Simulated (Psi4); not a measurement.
# M06-L/cc-pVDZ run of AlCNClOF (SMILES O=C=[N][Al]([F])[Cl])

What is the vertical singlet–triplet gap of AlCNClOF at M06-L/cc-pVDZ? 

The calculation is run with Psi4 1.11.

2 further runs of the same task are left out: 2 set aside as unsound or not needed. Runs told in other sessions of the task aren't counted.

### Step 1. The structure to begin with

AlCNClOF has 6 atoms, charge 0, and is taken as a singlet. As SMILES, `O=C=[N][Al]([F])[Cl]`. The shape is that of a PBE0-D4/def2-TZVP optimisation. This is one conformer, not always the lowest.

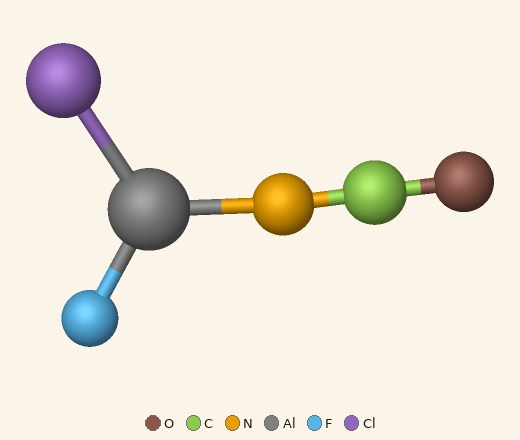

Viewed from a chosen angle; oxygen brown, carbon green, nitrogen amber, aluminium grey, fluorine blue, chlorine purple.

### Step 2. The energy at M06-L/cc-pVDZ

File run.py:

```python
import psi4

psi4.set_memory(2200000000)
psi4.set_num_threads(1)
psi4.set_output_file('output.dat', False)

molecule = psi4.geometry("""
0 1
O     -1.726000    -0.301300     2.353900
C     -1.034500    -0.244700     1.421600
N     -0.321400    -0.196300     0.461800
Al     0.694800     0.033100    -0.933400
F      1.379200    -1.268200    -1.642400
Cl     1.050000     1.913400    -1.707800
symmetry c1
""")

psi4.set_options({
    'basis': 'cc-pVDZ',
    'puream': True,
    'e_convergence': 1e-09,
    'd_convergence': 1e-08,
    'scf_type': 'pk',
    'dft_radial_points': 99,
    'dft_spherical_points': 590,
})

e, wfn = psi4.energy("m06-l", molecule=molecule, return_wfn=True)
psi4.oeprop(wfn, "DIPOLE", "MULLIKEN_CHARGES", "QUADRUPOLE", title="M06-L")
print('E =', round(e, 9))
```

Command:

```sh
$ python run.py
```

output.dat:

```text
Psi4 1.11 release

   => Loading Basis Set <=

    Name: CC-PVDZ
    Role: ORBITAL
    Keyword: BASIS

         ---------------------------------------------------------
                                   SCF
                              RKS Reference
                        1 Threads,   2098 MiB Core
         ---------------------------------------------------------

  ==> Geometry <==

    Molecular point group: c1
    Full point group: C1

    Geometry (in Angstrom), charge = 0, multiplicity = 1:

       Center              X                  Y                   Z               Mass
    ------------   -----------------  -----------------  -----------------  -----------------
         O           -2.028121408990    -0.571370064009     2.800687639259    15.994914619570
         C           -1.336621408990    -0.514770064009     1.868387639259    12.000000000000
         N           -0.623521408990    -0.466370064009     0.908587639259    14.003074004430
         AL           0.392678591010    -0.236970064009    -0.486612360741    26.981538530000
         F            1.077078591010    -1.538270064009    -1.195612360741    18.998403162730
         CL           0.747878591010     1.643329935991    -1.261012360741    34.968852682000

  Running in c1 symmetry.

  Rotational constants: A =      0.13278  B =      0.03903  C =      0.03016 [cm^-1]
  Rotational constants: A =   3980.69711  B =   1170.14690  C =    904.31794 [MHz]
  Nuclear repulsion =  298.716656571062970

  Charge       = 0
  Multiplicity = 1
  Electrons    = 60
  Nalpha       = 30
  Nbeta        = 30

  ==> Algorithm <==

  SCF Algorithm Type is PK.
  DIIS enabled.
  MOM disabled.
  Fractional occupation disabled.
  Guess Type is SAD.
  Energy threshold   = 1.00e-09
  Density threshold  = 1.00e-08
  Integral threshold = 1.00e-12

  ==> Primary Basis <==

  Basis Set: CC-PVDZ
    Blend: CC-PVDZ
    Number of shells: 40
    Number of basis functions: 92
    Number of Cartesian functions: 98
    Spherical Harmonics?: true
    Max angular momentum: 2

  ==> DFT Potential <==

   => LibXC <=

    Version 7.1.2

   => Composite Functional: M06-L <=

    M06-L Meta-GGA XC Functional

    Deriv               =              1
    GGA                 =           TRUE
    Meta                =           TRUE

    Exchange Hybrid     =          FALSE
    MP2 Hybrid          =          FALSE

   => Exchange Functionals <=

    1.0000   XC_MGGA_X_M06_L

   => Correlation Functionals <=

    1.0000   XC_MGGA_C_M06_L

   => LibXC Density Thresholds  <==

    XC_MGGA_C_M06_L:  1.00E-12
    XC_MGGA_X_M06_L:  1.00E-15

   => Molecular Quadrature <=

    Radial Scheme          =       TREUTLER
    Pruning Scheme         =           NONE
    Nuclear Scheme         =       TREUTLER

    Blocking Scheme        =         OCTREE
    BS radius alpha        =              1
    Pruning alpha          =              1
    Radial Points          =             99
    Spherical Points       =            590
    Total Points           =         334600
    Total Blocks           =           2507
    Max Points             =            256
    Max Functions          =             92
    Weights Tolerance      =       1.00E-15

  ==> Integral Setup <==

  Using in-core PK algorithm.
   Calculation information:
      Number of atoms:                   6
      Number of AO shells:              40
      Number of primitives:            188
      Number of atomic orbitals:        98
      Number of basis functions:        92

      Integral cutoff                 1.00e-12
      Number of threads:                 1

  Performing in-core PK
  Using 18305562 doubles for integral storage.
  We computed 269478 shell quartets total.
  Whereas there are 336610 unique shell quartets.

  ==> DiskJK: Disk-Based J/K Matrices <==

    J tasked:                  Yes
    K tasked:                   No
    wK tasked:                  No
    Memory [MiB]:              546
    Schwarz Cutoff:          1E-12

  Cached 50.0% of DFT collocation blocks in 0.815 [GiB].

  Minimum eigenvalue in the overlap matrix is 4.1974409767E-03.
  Reciprocal condition number of the overlap matrix is 1.0689153089E-03.
    Using symmetric orthogonalization.

  ==> Pre-Iterations <==

  SCF Guess: Superposition of Atomic Densities via on-the-fly atomic UHF (no occupation information).

   -------------------------
    Irrep   Nso     Nmo
   -------------------------
     A         92      92
   -------------------------
    Total      92      92
   -------------------------

  ==> Iterations <==

                        Total Energy        Delta E     RMS |[F,P]|

   @RKS iter SAD:  -970.10404706022950   -9.70104e+02   0.00000e+00
   @RKS iter   1:  -970.41820372491065   -3.14157e-01   9.82268e-03 DIIS/ADIIS
   @RKS iter   2:  -969.88077249195601    5.37431e-01   1.52359e-02 DIIS/ADIIS
   @RKS iter   3:  -970.69301162724639   -8.12239e-01   3.61231e-03 DIIS/ADIIS
   @RKS iter   4:  -970.73248121699498   -3.94696e-02   1.91578e-03 DIIS/ADIIS
   @RKS iter   5:  -970.74417819996188   -1.16970e-02   5.46619e-04 DIIS/ADIIS
   @RKS iter   6:  -970.74525446376458   -1.07626e-03   1.07260e-04 DIIS/ADIIS
   @RKS iter   7:  -970.74529490325381   -4.04395e-05   3.65498e-05 DIIS
   @RKS iter   8:  -970.74529808022623   -3.17697e-06   1.74903e-05 DIIS
   @RKS iter   9:  -970.74529929637299   -1.21615e-06   2.57868e-06 DIIS
   @RKS iter  10:  -970.74529932454823   -2.81752e-08   7.15670e-07 DIIS
   @RKS iter  11:  -970.74529932706469   -2.51646e-09   1.92237e-07 DIIS
   @RKS iter  12:  -970.74529932724363   -1.78943e-10   4.21819e-08 DIIS
   @RKS iter  13:  -970.74529932725045   -6.82121e-12   2.61138e-09 DIIS
  Energy and wave function converged.

  ==> Post-Iterations <==

   Electrons on quadrature grid:
      Ntotal   =   60.0000003467 ; deviation = 3.467e-07

    Orbital Energies [Eh]
    ---------------------

    Doubly Occupied:

       1A   -101.200529     2A    -55.871448     3A    -24.498270
       4A    -19.034601     5A    -14.201914     6A    -10.202628
       7A     -9.424486     8A     -7.128696     9A     -7.123767
      10A     -7.122877    11A     -4.199797    12A     -2.708933
      13A     -2.704944    14A     -2.703906    15A     -1.157283
      16A     -1.091439    17A     -0.906956    18A     -0.806699
      19A     -0.546067    20A     -0.473063    21A     -0.439430
      22A     -0.438947    23A     -0.432415    24A     -0.396922
      25A     -0.386433    26A     -0.373008    27A     -0.332195
      28A     -0.325543    29A     -0.295690    30A     -0.288920

    Virtual:

      31A     -0.051818    32A     -0.048284    33A      0.006343
      34A      0.050280    35A      0.068932    36A      0.099483
      37A      0.160395    38A      0.172664    39A      0.179212
      40A      0.217280    41A      0.256037    42A      0.269262
      43A      0.307956    44A      0.334613    45A      0.398886
      46A      0.411511    47A      0.478188    48A      0.478881
      49A      0.515245    50A      0.572830    51A      0.610169
      52A      0.669037    53A      0.685560    54A      0.700836
      55A      0.730684    56A      0.789180    57A      0.800895
      58A      0.819766    59A      0.865095    60A      0.876132
      61A      0.966062    62A      1.048307    63A      1.048962
      64A      1.082349    65A      1.104057    66A      1.134121
      67A      1.217223    68A      1.268043    69A      1.274677
      70A      1.305069    71A      1.328115    72A      1.415138
      73A      1.447859    74A      1.557214    75A      1.843379
      76A      1.843506    77A      2.024942    78A      2.235004
      79A      2.259625    80A      2.373014    81A      2.624225
      82A      2.624510    83A      2.747807    84A      2.929881
      85A      3.327139    86A      3.331409    87A      3.507717
      88A      3.579298    89A      3.589183    90A      3.594011
      91A      3.644266    92A      3.681239

    Final Occupation by Irrep:
              A
    DOCC [    30 ]
    NA   [    30 ]
    NB   [    30 ]

  @RKS Final Energy:  -970.74529932725045

   => Energetics <=

    Nuclear Repulsion Energy =            298.7166565710629698
    One-Electron Energy =               -1935.3518015676816049
    Two-Electron Energy =                 744.3786646401950975
    DFT Exchange-Correlation Energy =     -78.4888189708269124
    Empirical Dispersion Energy =           0.0000000000000000
    VV10 Nonlocal Energy =                  0.0000000000000000
    Total Energy =                       -970.7452993272504500

Computation Completed

Properties will be evaluated at   0.000000,   0.000000,   0.000000 [a0]

Properties computed using the SCF density matrix

 Multipole Moments:

 ------------------------------------------------------------------------------------
     Multipole            Electronic (a.u.)      Nuclear  (a.u.)        Total (a.u.)
 ------------------------------------------------------------------------------------

 L = 1.  Multiply by 2.5417464519 to convert [e a0] to [Debye]
 Dipole X            :          2.1244125           -2.0728114            0.0516012
 Dipole Y            :         -0.0365973            0.1651548            0.1285575
 Dipole Z            :         -2.8324492            2.7443706           -0.0880787
 Magnitude           :                                                    0.1641571

 ------------------------------------------------------------------------------------

	total time  =         31 seconds =       0.52 minutes

Properties will be evaluated at   0.000000,   0.000000,   0.000000 [a0]

Properties computed using the M06-L density matrix

 Multipole Moments:

 ------------------------------------------------------------------------------------
     Multipole            Electronic (a.u.)      Nuclear  (a.u.)        Total (a.u.)
 ------------------------------------------------------------------------------------

 L = 1.  Multiply by 2.5417464519 to convert [e a0] to [Debye]
 Dipole X            :          2.1244125           -2.0728114            0.0516012
 Dipole Y            :         -0.0365973            0.1651548            0.1285575
 Dipole Z            :         -2.8324492            2.7443706           -0.0880787
 Magnitude           :                                                    0.1641571

 L = 2.  Multiply by 1.3450342976 to convert [e a0^2] to [Debye ang]
 Quadrupole XX       :       -277.6893315          243.9070288          -33.7823027
 Quadrupole XY       :        -71.5315065           72.1579467            0.6264403
 Quadrupole XZ       :        342.4405302         -337.4553454            4.9851848
 Quadrupole YY       :       -298.9254474          263.0435567          -35.8818907
 Quadrupole YZ       :        138.3545056         -138.2556061            0.0988994
 Quadrupole ZZ       :       -509.6504205          472.9912599          -36.6591607
 Traceless XX        :         84.3990683          -82.7402530            1.6588153
 Traceless YY        :         63.1629524          -63.6037251           -0.4407727
 Traceless ZZ        :       -147.5620207          146.3439781           -1.2180426

 ------------------------------------------------------------------------------------
  Mulliken Charges: (a.u.)
   Center  Symbol    Alpha    Beta     Spin     Total
       1     O     4.10006  4.10006  0.00000 -0.20013
       2     C     2.83267  2.83267  0.00000  0.33466
       3     N     3.71209  3.71209  0.00000 -0.42417
       4    AL     6.04357  6.04357  0.00000  0.91285
       5     F     4.70365  4.70365  0.00000 -0.40731
       6    CL     8.60795  8.60795  0.00000 -0.21590

   Total alpha = 30.00000, Total beta = 30.00000, Total charge =  0.00000
```

The script printed:

```text
E = -970.745299327
```

Wall time 33 s (1 thread of AMD EPYC 9R45 (Zen 5), shared host); peak memory 1.3 GiB.

[end of part 1 of 2]
